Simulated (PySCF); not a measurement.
# C4H9BF3PSi: what the fields show

Input

```
{"job": {"kind": "nmr", "xc": "PBE0", "basis": "pcSseg-1"}, "charge": 0, "multiplicity": 1}
C      2.911211    -0.416536     0.388156
C      1.691108     0.051049     0.603320
C      0.564149    -0.168060    -0.306524
C     -0.599194     0.799619    -0.364813
Si    -0.636720     2.419077     0.620904
P     -1.024291    -0.810578     0.388336
B     -2.014145    -2.256023    -1.106991
F     -3.310373    -2.092101    -0.877987
F     -1.484620    -3.431109    -0.794845
F     -1.511014    -1.637384    -2.178762
H      3.146272    -0.998737    -0.487195
H      3.718317    -0.235131     1.075728
H      1.474620     0.631401     1.491318
H      0.837188    -0.640322    -1.248076
H     -1.022307     0.885510    -1.363645
H     -1.872521     3.113450     0.268702
H     -0.615254     2.135951     2.059205
H      0.546583     3.193594     0.244559
H     -0.808812    -0.534418     1.745955
```

Command:

```sh
OMP_NUM_THREADS=1 python probes_run.py task.json out
```

Geometry: GFN2-xTB.

Computed with PBE0/pcSseg-1, SCF density, gas phase, non-relativistic (PySCF).

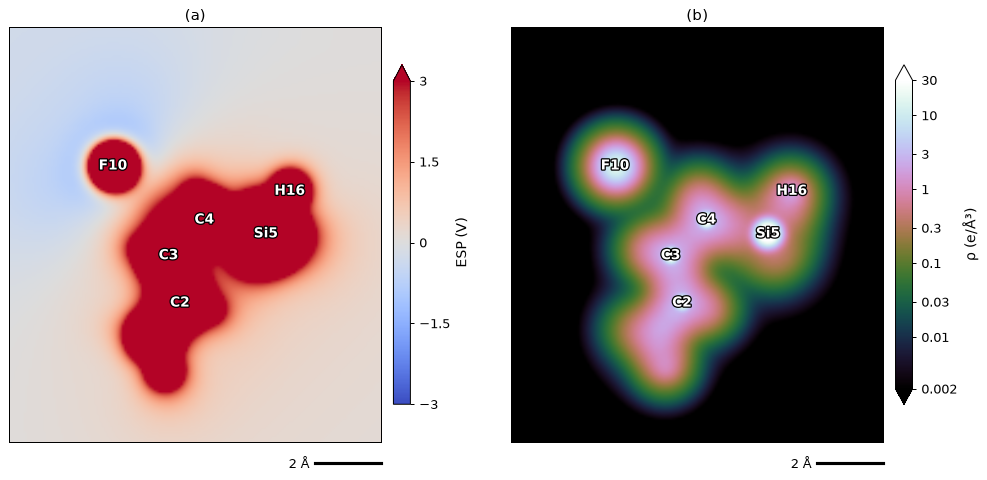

Figure 1. (a) molecular electrostatic potential; (b) electron density on the plane of atoms C3, C4 and Si5.

Question: What does the map show?

Answer: Atoms in the plane: C, Si, F and H. C–Si (1.90 Å): ρ at the midpoint is about 0.9 e/Å³. C–C (1.46 Å): ρ at the midpoint is about 1.8 e/Å³. C–C (1.51 Å): ρ is about 1.6 e/Å³ halfway. In this plane, outside the dense part of the molecule, the potential is most negative (−0.9 V) near F10.

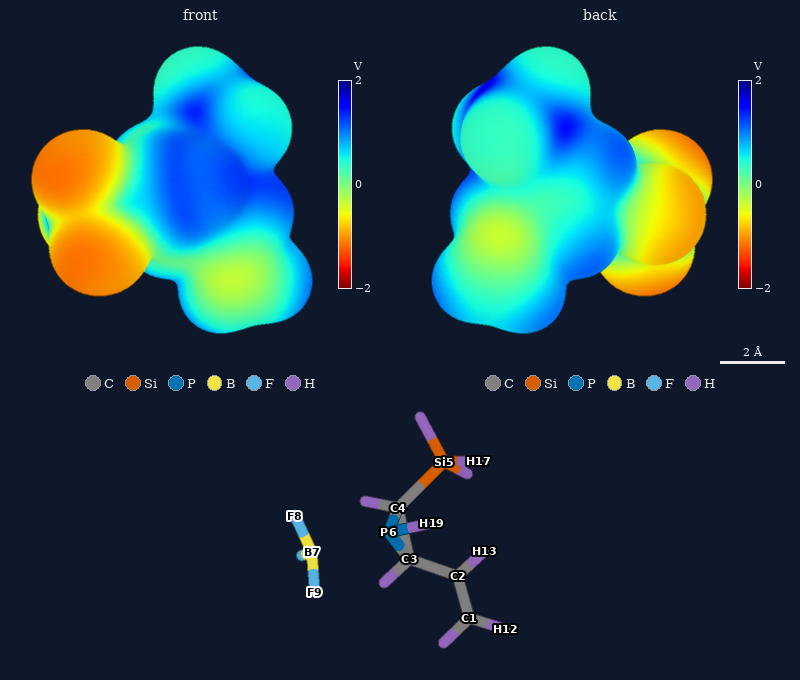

Figure 2. The electrostatic potential painted on the density surface at 0.002 e/bohr³, seen from the front and from behind; red is negative and blue positive. The bare structure is drawn below in the same view.

Question: Which sites attract a positive test charge, and which a negative one?

Answer: A positive charge is drawn to the negative regions and a negative charge to the positive ones. The most negative region (about −1.1 V) lies over F8 and F9, the most positive (about +1.5 V) over Si5.

Question: How polar is the molecule by this calculation?

Answer: Its dipole moment is 4.37 D.

Time and hardware: the PBE0/pcSseg-1 NMR shielding run behind this (19 atoms in its input) took 1.8 min (wall time) on one thread of Arm Neoverse N1, with a peak memory of 1 GiB. The host was shared, so the time is rough.
